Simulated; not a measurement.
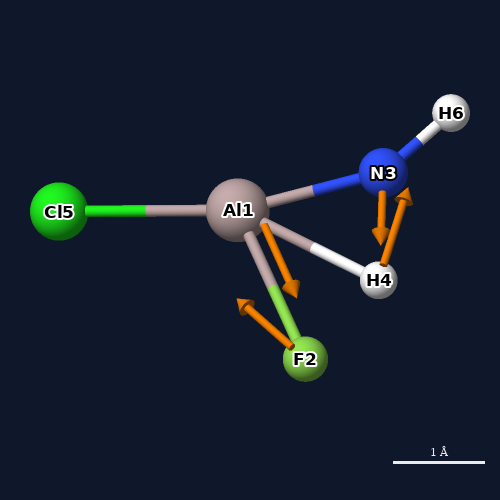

Arrows show the forces on the atoms, 0.5 Å of arrow for 1 eV/Å; forces under a tenth of the largest aren't drawn. Level of theory: PBE0-D4/def2-SVP.

Along which bond is the force strongest?

Al1–F2, now 2.112 Å: the forces pull its atoms together, so a first step downhill shortens it.

List the force components in the frame of the picture (x right, y up, z towards the viewer), in eV/Å.

| atom | Fx | Fy | Fz |
| --- | --- | --- | --- |
| Al1 | 0.73 | −1.62 | 1.06 |
| F2 | −1.24 | 1.09 | −0.94 |
| N3 | −0.04 | −1.19 | 0.61 |
| H4 | 0.55 | 1.74 | −0.74 |
| Cl5 | 0.01 | 0.00 | 0.00 |
| H6 | −0.01 | −0.01 | 0.00 |

Timing: the PBE0-D4/def2-SVP run behind this (6 atoms in its input) took 30 s of wall time on 2 threads of Arm Neoverse V1. The host was shared with other jobs. The program was a development build.
